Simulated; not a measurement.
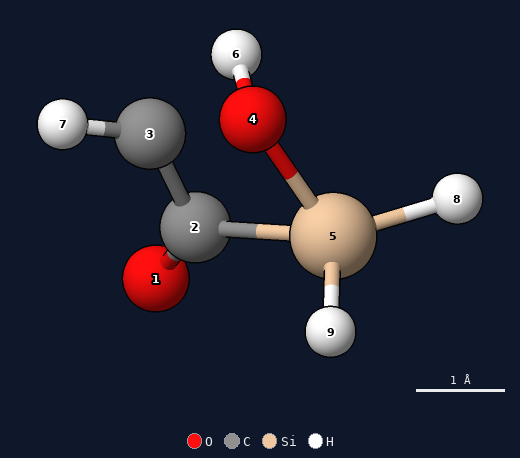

*The structure as given in the input (ball-and-stick view, seen at a tilt; atoms are numbered from 1 in the order of the input).*

**Run report: C2H4O2Si, molecular dynamics (part 1 of 3)**

- system: C2H4O2Si
- method: UKS PBE-D4/def2-SVP

It belongs to a series of runs on one base structure; here: dynamics from the highest image of the converged band. Figures and captions count atoms from 1; the log counts them from 0 in places.

Input file:
```yaml
crystal:
  periodic: [false, false, false]
  atoms:
    - { symbol: O, position_ang: [-1.567385, -0.092506, -1.793719] }
    - { symbol: C, position_ang: [-0.705571, -0.022519, -0.932968] }
    - { symbol: C, position_ang: [0.521194, 0.724232, -0.865349] }
    - { symbol: O, position_ang: [1.073656, 0.343354, 0.667523] }
    - { symbol: Si, position_ang: [-0.376037, -0.699239, 0.903806] }
    - { symbol: H, position_ang: [1.546391, -0.014622, -0.281315] }
    - { symbol: H, position_ang: [0.694961, 1.792234, -1.077664] }
    - { symbol: H, position_ang: [0.042916, -2.069532, 1.36834] }
    - { symbol: H, position_ang: [-1.141724, -0.007802, 1.994346] }
magnetization:
  spin_polarized: true
basis:
  gaussian: { orbitals: def2-SVP }
hamiltonian:
  xc: pbe
  dispersion: d4
md:
  timestep: 0.5
  n_steps: 200
  ensemble: nve
  temperature: 100.0
  initial_velocities: maxwell_boltzmann
  seed: 7034
```

Hardware: 2 threads of Intel Xeon @ 2.50GHz (Skylake/Cascade Lake), 16 GiB of memory available, shared host.

Run as:
```bash
dft run input.yaml --threads 2 --pin off --max-ram 3072MiB --backend cpu --events-out ev --progress --plain --runs-dir out
```

The program's output:
```
Engine: dft, x86_64-unknown-linux-gnu
Functional definition: PBE
  parameter kappa = 0.804
  parameter beta = 0.06672455060314922
  exchange = pbe_x(kappa = kappa, mu = beta*pi^2/3)
  correlation = pbe_c(beta = beta)
1030 factors; their error is unknown
mean field evaluation 1: about -14081.8151 eV, gradient 4.0e1 eV
mean field evaluation 2: about -13999.3021 eV, gradient 1.2e2 eV
mean field evaluation 4: about -14088.6109 eV, gradient 1.2e1 eV
mean field evaluation 8: about -14089.2729 eV, gradient 4.5e-1 eV
mean field evaluation 16: about -14089.2074 eV, gradient 2.4e-3 eV
mean field -14089.20743010 eV, -517.7688230484 hartree, gradient 1.8e-5 eV, S^2 0.000000; 0 other end points of the search recorded, 0 dependent functions left out
the calculation of the forces begins
reference -14089.20745991 eV, -517.7688241439 hartree; 23, 23 occupied and 71, 71 virtual orbitals, 1030 factors
md step     0: t =     0.00 fs  T =   100.0 K  F+E_penalty+E_count = -14089.39059159 eV  E_kin = 0.090482 eV  conserved = -14089.30010959 eV  (33 SCF iters)
these checks for a lower state are left out or cut short: starts, cluster_reference, orbital_swaps, neighbouring_geometries, increment
1030 factors; their error is unknown
mean field -14089.20527159 eV, -517.7687437246 hartree, gradient 2.1e-5 eV, S^2 0.000000; 0 other end points of the search recorded, 0 dependent functions left out
the calculation of the forces begins
reference -14089.20530144 eV, -517.7687448216 hartree; 23, 23 occupied and 71, 71 virtual orbitals, 1030 factors
md step     1: t =     0.50 fs  T =    97.7 K  F+E_penalty+E_count = -14089.38843619 eV  E_kin = 0.088367 eV  conserved = -14089.30006897 eV  (35 SCF iters)
[... from here on the SCF iterations and repeated set-up lines of each step are left out, up to the last step ...]
md step     2: t =     1.00 fs  T =    91.1 K  F+E_penalty+E_count = -14089.38240170 eV  E_kin = 0.082420 eV  conserved = -14089.29998147 eV  (35 SCF iters)
md step     3: t =     1.50 fs  T =    81.7 K  F+E_penalty+E_count = -14089.37383328 eV  E_kin = 0.073961 eV  conserved = -14089.29987200 eV  (35 SCF iters)
md step     4: t =     2.00 fs  T =    71.5 K  F+E_penalty+E_count = -14089.36443653 eV  E_kin = 0.064671 eV  conserved = -14089.29976524 eV  (35 SCF iters)
md step     5: t =     2.50 fs  T =    62.1 K  F+E_penalty+E_count = -14089.35588909 eV  E_kin = 0.056208 eV  conserved = -14089.29968120 eV  (35 SCF iters)
md step     6: t =     3.00 fs  T =    55.1 K  F+E_penalty+E_count = -14089.34951886 eV  E_kin = 0.049886 eV  conserved = -14089.29963257 eV  (35 SCF iters)
md step     7: t =     3.50 fs  T =    51.4 K  F+E_penalty+E_count = -14089.34609664 eV  E_kin = 0.046473 eV  conserved = -14089.29962372 eV  (35 SCF iters)
md step     8: t =     4.00 fs  T =    51.0 K  F+E_penalty+E_count = -14089.34576504 eV  E_kin = 0.046114 eV  conserved = -14089.29965091 eV  (35 SCF iters)
md step     9: t =     4.50 fs  T =    53.5 K  F+E_penalty+E_count = -14089.34810519 eV  E_kin = 0.048403 eV  conserved = -14089.29970186 eV  (35 SCF iters)
md step    10: t =     5.00 fs  T =    58.1 K  F+E_penalty+E_count = -14089.35233233 eV  E_kin = 0.052573 eV  conserved = -14089.29975906 eV  (35 SCF iters)
md step    11: t =     5.50 fs  T =    63.9 K  F+E_penalty+E_count = -14089.35757835 eV  E_kin = 0.057776 eV  conserved = -14089.29980249 eV  (35 SCF iters)
md step    12: t =     6.00 fs  T =    70.0 K  F+E_penalty+E_count = -14089.36319893 eV  E_kin = 0.063382 eV  conserved = -14089.29981742 eV  (35 SCF iters)
md step    13: t =     6.50 fs  T =    76.5 K  F+E_penalty+E_count = -14089.36900279 eV  E_kin = 0.069204 eV  conserved = -14089.29979920 eV  (35 SCF iters)
md step    14: t =     7.00 fs  T =    83.5 K  F+E_penalty+E_count = -14089.37531221 eV  E_kin = 0.075554 eV  conserved = -14089.29975778 eV  (35 SCF iters)
md step    15: t =     7.50 fs  T =    91.8 K  F+E_penalty+E_count = -14089.38280367 eV  E_kin = 0.083090 eV  conserved = -14089.29971402 eV  (35 SCF iters)
md step    16: t =     8.00 fs  T =   102.2 K  F+E_penalty+E_count = -14089.39218399 eV  E_kin = 0.092495 eV  conserved = -14089.29968926 eV  (35 SCF iters)
md step    17: t =     8.50 fs  T =   115.1 K  F+E_penalty+E_count = -14089.40386048 eV  E_kin = 0.104166 eV  conserved = -14089.29969428 eV  (35 SCF iters)
md step    18: t =     9.00 fs  T =   130.5 K  F+E_penalty+E_count = -14089.41778631 eV  E_kin = 0.118064 eV  conserved = -14089.29972273 eV  (34 SCF iters)
md step    19: t =     9.50 fs  T =   147.9 K  F+E_penalty+E_count = -14089.43357315 eV  E_kin = 0.133820 eV  conserved = -14089.29975313 eV  (34 SCF iters)
md step    20: t =    10.00 fs  T =   166.9 K  F+E_penalty+E_count = -14089.45081111 eV  E_kin = 0.151047 eV  conserved = -14089.29976368 eV  (34 SCF iters)
md step    21: t =    10.50 fs  T =   187.5 K  F+E_penalty+E_count = -14089.46940607 eV  E_kin = 0.169663 eV  conserved = -14089.29974281 eV  (34 SCF iters)
md step    22: t =    11.00 fs  T =   210.1 K  F+E_penalty+E_count = -14089.48976378 eV  E_kin = 0.190070 eV  conserved = -14089.29969370 eV  (34 SCF iters)
md step    23: t =    11.50 fs  T =   235.5 K  F+E_penalty+E_count = -14089.51274656 eV  E_kin = 0.213115 eV  conserved = -14089.29963144 eV  (34 SCF iters)
md step    24: t =    12.00 fs  T =   265.1 K  F+E_penalty+E_count = -14089.53943932 eV  E_kin = 0.239862 eV  conserved = -14089.29957713 eV  (34 SCF iters)
md step    25: t =    12.50 fs  T =   299.8 K  F+E_penalty+E_count = -14089.57081341 eV  E_kin = 0.271260 eV  conserved = -14089.29955338 eV  (35 SCF iters)
md step    26: t =    13.00 fs  T =   340.2 K  F+E_penalty+E_count = -14089.60736740 eV  E_kin = 0.307787 eV  conserved = -14089.29958067 eV  (35 SCF iters)
md step    27: t =    13.50 fs  T =   385.9 K  F+E_penalty+E_count = -14089.64880634 eV  E_kin = 0.349132 eV  conserved = -14089.29967410 eV  (35 SCF iters)
md step    28: t =    14.00 fs  T =   435.4 K  F+E_penalty+E_count = -14089.69382683 eV  E_kin = 0.393990 eV  conserved = -14089.29983732 eV  (35 SCF iters, 3 dispersion substeps)
md step    29: t =    14.50 fs  T =   486.3 K  F+E_penalty+E_count = -14089.74010549 eV  E_kin = 0.440051 eV  conserved = -14089.30005437 eV  (34 SCF iters, 3 dispersion substeps)
md step    30: t =    15.00 fs  T =   535.2 K  F+E_penalty+E_count = -14089.78458230 eV  E_kin = 0.484293 eV  conserved = -14089.30028949 eV  (34 SCF iters, 3 dispersion substeps)
md step    31: t =    15.50 fs  T =   578.6 K  F+E_penalty+E_count = -14089.82403777 eV  E_kin = 0.523542 eV  conserved = -14089.30049587 eV  (34 SCF iters, 3 dispersion substeps)
md step    32: t =    16.00 fs  T =   613.6 K  F+E_penalty+E_count = -14089.85581747 eV  E_kin = 0.555187 eV  conserved = -14089.30063092 eV  (34 SCF iters, 3 dispersion substeps)
md step    33: t =    16.50 fs  T =   638.6 K  F+E_penalty+E_count = -14089.87845614 eV  E_kin = 0.577785 eV  conserved = -14089.30067147 eV  (35 SCF iters, 3 dispersion substeps)
md step    34: t =    17.00 fs  T =   653.6 K  F+E_penalty+E_count = -14089.89197329 eV  E_kin = 0.591348 eV  conserved = -14089.30062512 eV  (34 SCF iters, 3 dispersion substeps)
md step    35: t =    17.50 fs  T =   660.0 K  F+E_penalty+E_count = -14089.89771769 eV  E_kin = 0.597194 eV  conserved = -14089.30052413 eV  (34 SCF iters, 3 dispersion substeps)
md step    36: t =    18.00 fs  T =   660.2 K  F+E_penalty+E_count = -14089.89781559 eV  E_kin = 0.597400 eV  conserved = -14089.30041569 eV  (34 SCF iters, 3 dispersion substeps)
md step    37: t =    18.50 fs  T =   656.5 K  F+E_penalty+E_count = -14089.89439840 eV  E_kin = 0.594053 eV  conserved = -14089.30034494 eV  (34 SCF iters, 3 dispersion substeps)
md step    38: t =    19.00 fs  T =   650.5 K  F+E_penalty+E_count = -14089.88888541 eV  E_kin = 0.588550 eV  conserved = -14089.30033564 eV  (34 SCF iters, 3 dispersion substeps)
md step    39: t =    19.50 fs  T =   642.4 K  F+E_penalty+E_count = -14089.88159771 eV  E_kin = 0.581215 eV  conserved = -14089.30038268 eV  (34 SCF iters, 3 dispersion substeps)
md step    40: t =    20.00 fs  T =   631.5 K  F+E_penalty+E_count = -14089.87183424 eV  E_kin = 0.571377 eV  conserved = -14089.30045681 eV  (34 SCF iters, 3 dispersion substeps)
md step    41: t =    20.50 fs  T =   616.5 K  F+E_penalty+E_count = -14089.85833734 eV  E_kin = 0.557820 eV  conserved = -14089.30051714 eV  (34 SCF iters, 3 dispersion substeps)
md step    42: t =    21.00 fs  T =   596.1 K  F+E_penalty+E_count = -14089.83992614 eV  E_kin = 0.539394 eV  conserved = -14089.30053174 eV  (35 SCF iters, 3 dispersion substeps)
md step    43: t =    21.50 fs  T =   569.8 K  F+E_penalty+E_count = -14089.81602875 eV  E_kin = 0.515544 eV  conserved = -14089.30048497 eV  (35 SCF iters, 3 dispersion substeps)
md step    44: t =    22.00 fs  T =   537.8 K  F+E_penalty+E_count = -14089.78696448 eV  E_kin = 0.486585 eV  conserved = -14089.30037984 eV  (34 SCF iters, 3 dispersion substeps)
md step    45: t =    22.50 fs  T =   501.4 K  F+E_penalty+E_count = -14089.75394582 eV  E_kin = 0.453714 eV  conserved = -14089.30023230 eV  (34 SCF iters, 3 dispersion substeps)
md step    46: t =    23.00 fs  T =   462.9 K  F+E_penalty+E_count = -14089.71886857 eV  E_kin = 0.418803 eV  conserved = -14089.30006591 eV  (34 SCF iters, 3 dispersion substeps)
md step    47: t =    23.50 fs  T =   424.5 K  F+E_penalty+E_count = -14089.68397487 eV  E_kin = 0.384070 eV  conserved = -14089.29990504 eV  (34 SCF iters, 3 dispersion substeps)
md step    48: t =    24.00 fs  T =   388.7 K  F+E_penalty+E_count = -14089.65147742 eV  E_kin = 0.351705 eV  conserved = -14089.29977232 eV  (34 SCF iters, 3 dispersion substeps)
md step    49: t =    24.50 fs  T =   357.6 K  F+E_penalty+E_count = -14089.62321404 eV  E_kin = 0.323530 eV  conserved = -14089.29968439 eV  (34 SCF iters, 3 dispersion substeps)
md step    50: t =    25.00 fs  T =   332.4 K  F+E_penalty+E_count = -14089.60040126 eV  E_kin = 0.300756 eV  conserved = -14089.29964562 eV  (34 SCF iters, 3 dispersion substeps)
md step    51: t =    25.50 fs  T =   313.8 K  F+E_penalty+E_count = -14089.58355516 eV  E_kin = 0.283907 eV  conserved = -14089.29964811 eV  (34 SCF iters, 3 dispersion substeps)
md step    52: t =    26.00 fs  T =   301.6 K  F+E_penalty+E_count = -14089.57260165 eV  E_kin = 0.272929 eV  conserved = -14089.29967257 eV  (34 SCF iters, 3 dispersion substeps)
md step    53: t =    26.50 fs  T =   295.6 K  F+E_penalty+E_count = -14089.56715430 eV  E_kin = 0.267457 eV  conserved = -14089.29969741 eV  (34 SCF iters, 3 dispersion substeps)
md step    54: t =    27.00 fs  T =   295.3 K  F+E_penalty+E_count = -14089.56685234 eV  E_kin = 0.267149 eV  conserved = -14089.29970340 eV  (36 SCF iters, 3 dispersion substeps)
md step    55: t =    27.50 fs  T =   300.6 K  F+E_penalty+E_count = -14089.57163267 eV  E_kin = 0.271947 eV  conserved = -14089.29968616 eV  (35 SCF iters, 3 dispersion substeps)
md step    56: t =    28.00 fs  T =   311.8 K  F+E_penalty+E_count = -14089.58178559 eV  E_kin = 0.282126 eV  conserved = -14089.29965910 eV  (34 SCF iters, 3 dispersion substeps)
md step    57: t =    28.50 fs  T =   329.4 K  F+E_penalty+E_count = -14089.59773827 eV  E_kin = 0.298088 eV  conserved = -14089.29965040 eV  (34 SCF iters, 3 dispersion substeps)
md step    58: t =    29.00 fs  T =   353.6 K  F+E_penalty+E_count = -14089.61962957 eV  E_kin = 0.319941 eV  conserved = -14089.29968832 eV  (34 SCF iters, 3 dispersion substeps)
md step    59: t =    29.50 fs  T =   383.6 K  F+E_penalty+E_count = -14089.64688037 eV  E_kin = 0.347094 eV  conserved = -14089.29978620 eV  (36 SCF iters, 3 dispersion substeps)
md step    60: t =    30.00 fs  T =   417.8 K  F+E_penalty+E_count = -14089.67799352 eV  E_kin = 0.378060 eV  conserved = -14089.29993357 eV  (36 SCF iters, 3 dispersion substeps)
md step    61: t =    30.50 fs  T =   453.8 K  F+E_penalty+E_count = -14089.71071732 eV  E_kin = 0.410617 eV  conserved = -14089.30010023 eV  (36 SCF iters, 3 dispersion substeps)
md step    62: t =    31.00 fs  T =   488.8 K  F+E_penalty+E_count = -14089.74251191 eV  E_kin = 0.442261 eV  conserved = -14089.30025100 eV  (34 SCF iters, 3 dispersion substeps)
md step    63: t =    31.50 fs  T =   520.3 K  F+E_penalty+E_count = -14089.77109964 eV  E_kin = 0.470741 eV  conserved = -14089.30035825 eV  (35 SCF iters, 3 dispersion substeps)
md step    64: t =    32.00 fs  T =   546.5 K  F+E_penalty+E_count = -14089.79487819 eV  E_kin = 0.494463 eV  conserved = -14089.30041527 eV  (35 SCF iters, 3 dispersion substeps)
md step    65: t =    32.50 fs  T =   566.5 K  F+E_penalty+E_count = -14089.81305334 eV  E_kin = 0.512623 eV  conserved = -14089.30043044 eV  (35 SCF iters, 3 dispersion substeps)
md step    66: t =    33.00 fs  T =   580.3 K  F+E_penalty+E_count = -14089.82552469 eV  E_kin = 0.525103 eV  conserved = -14089.30042121 eV  (35 SCF iters, 3 dispersion substeps)
md step    67: t =    33.50 fs  T =   588.2 K  F+E_penalty+E_count = -14089.83262449 eV  E_kin = 0.532220 eV  conserved = -14089.30040469 eV  (35 SCF iters, 3 dispersion substeps)
md step    68: t =    34.00 fs  T =   590.7 K  F+E_penalty+E_count = -14089.83484099 eV  E_kin = 0.534448 eV  conserved = -14089.30039324 eV  (35 SCF iters, 3 dispersion substeps)
md step    69: t =    34.50 fs  T =   588.2 K  F+E_penalty+E_count = -14089.83261148 eV  E_kin = 0.532219 eV  conserved = -14089.30039208 eV  (35 SCF iters, 3 dispersion substeps)
md step    70: t =    35.00 fs  T =   581.1 K  F+E_penalty+E_count = -14089.82622009 eV  E_kin = 0.525821 eV  conserved = -14089.30039932 eV  (35 SCF iters, 3 dispersion substeps)
md step    71: t =    35.50 fs  T =   569.6 K  F+E_penalty+E_count = -14089.81579531 eV  E_kin = 0.515386 eV  conserved = -14089.30040902 eV  (35 SCF iters, 3 dispersion substeps)
md step    72: t =    36.00 fs  T =   553.7 K  F+E_penalty+E_count = -14089.80138012 eV  E_kin = 0.500967 eV  conserved = -14089.30041285 eV  (35 SCF iters, 3 dispersion substeps)
md step    73: t =    36.50 fs  T =   533.4 K  F+E_penalty+E_count = -14089.78304921 eV  E_kin = 0.482648 eV  conserved = -14089.30040158 eV  (35 SCF iters, 3 dispersion substeps)
md step    74: t =    37.00 fs  T =   509.1 K  F+E_penalty+E_count = -14089.76104816 eV  E_kin = 0.460681 eV  conserved = -14089.30036684 eV  (35 SCF iters, 3 dispersion substeps)
md step    75: t =    37.50 fs  T =   481.4 K  F+E_penalty+E_count = -14089.73592330 eV  E_kin = 0.435620 eV  conserved = -14089.30030347 eV  (35 SCF iters, 3 dispersion substeps)
md step    76: t =    38.00 fs  T =   451.3 K  F+E_penalty+E_count = -14089.70859912 eV  E_kin = 0.408385 eV  conserved = -14089.30021406 eV  (35 SCF iters, 3 dispersion substeps)
md step    77: t =    38.50 fs  T =   420.2 K  F+E_penalty+E_count = -14089.68035108 eV  E_kin = 0.380242 eV  conserved = -14089.30010932 eV  (35 SCF iters, 3 dispersion substeps)
md step    78: t =    39.00 fs  T =   389.8 K  F+E_penalty+E_count = -14089.65265930 eV  E_kin = 0.352654 eV  conserved = -14089.30000561 eV  (48 SCF iters, 3 dispersion substeps)
md step    79: t =    39.50 fs  T =   361.5 K  F+E_penalty+E_count = -14089.62698399 eV  E_kin = 0.327067 eV  conserved = -14089.29991665 eV  (34 SCF iters, 3 dispersion substeps)
md step    80: t =    40.00 fs  T =   336.8 K  F+E_penalty+E_count = -14089.60457131 eV  E_kin = 0.304722 eV  conserved = -14089.29984894 eV  (35 SCF iters, 3 dispersion substeps)
md step    81: t =    40.50 fs  T =   316.7 K  F+E_penalty+E_count = -14089.58638263 eV  E_kin = 0.286585 eV  conserved = -14089.29979714 eV  (35 SCF iters, 3 dispersion substeps)
md step    82: t =    41.00 fs  T =   302.2 K  F+E_penalty+E_count = -14089.57317381 eV  E_kin = 0.273421 eV  conserved = -14089.29975271 eV  (35 SCF iters, 3 dispersion substeps)
md step    83: t =    41.50 fs  T =   293.9 K  F+E_penalty+E_count = -14089.56561573 eV  E_kin = 0.265902 eV  conserved = -14089.29971327 eV  (34 SCF iters, 3 dispersion substeps)
md step    84: t =    42.00 fs  T =   292.5 K  F+E_penalty+E_count = -14089.56431648 eV  E_kin = 0.264629 eV  conserved = -14089.29968768 eV  (35 SCF iters, 3 dispersion substeps)
md step    85: t =    42.50 fs  T =   298.4 K  F+E_penalty+E_count = -14089.56968522 eV  E_kin = 0.269996 eV  conserved = -14089.29968927 eV  (35 SCF iters, 3 dispersion substeps)
md step    86: t =    43.00 fs  T =   311.7 K  F+E_penalty+E_count = -14089.58173011 eV  E_kin = 0.282004 eV  conserved = -14089.29972620 eV  (35 SCF iters, 3 dispersion substeps)
md step    87: t =    43.50 fs  T =   331.7 K  F+E_penalty+E_count = -14089.59994180 eV  E_kin = 0.300148 eV  conserved = -14089.29979420 eV  (36 SCF iters, 3 dispersion substeps)
md step    88: t =    44.00 fs  T =   357.5 K  F+E_penalty+E_count = -14089.62335416 eV  E_kin = 0.323473 eV  conserved = -14089.29988151 eV  (35 SCF iters, 3 dispersion substeps)
```

Cost: the PBE-D4/def2-SVP dynamics run behind this (9 atoms in its input) took 8.9 min (wall time) on 2 threads of Intel Xeon Platinum 8259CL (Skylake/Cascade Lake). The machine was shared with other jobs. The program was a development build.
